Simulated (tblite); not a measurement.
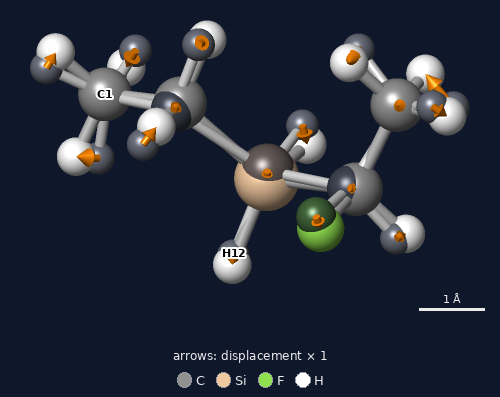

This is a relaxation of C$_{4}$H$_{11}$FSi. The starting structure is drawn faded, the final one solid; orange arrows show the displacements, at their true length. The two geometries are superimposed by the best rigid fit.

A ball-and-stick model, seen at a tilt.

All numbers below come from GFN2-xTB geometry optimisation, gas phase in tblite. 

> Atoms of which element are displaced furthest, and by how much?

Hydrogen: up to 0.80 Å, against 0.24 Å for fluorine.

> What did the optimiser do to the structure, and how much energy did it gain?

The energy falls by 0.423 eV in 117 geometry steps. An H atom moves most after the best rigid fit: 0.80 Å. By element the largest moves are H 0.80 Å, F 0.24 Å, C 0.19 Å, Si 0.15 Å. Among the contacts that change: C–Si 1.840 → 1.925 Å, C–H 1.130 → 1.092 Å, C–C 1.489 → 1.525 Å, C–Si 1.872 → 1.900 Å. Among the angles between lasting bonds that change: Si–C–C 109.3° → 115.0°, C–Si–H 105.8° → 111.0°, Si–C–F 113.0° → 107.8°. Among other motions, groups turn about C–C by about 30°. The run took 2.1 s on 1 thread of Intel(R) Xeon(R) Processor @ 2.50GHz, with other jobs on the host.
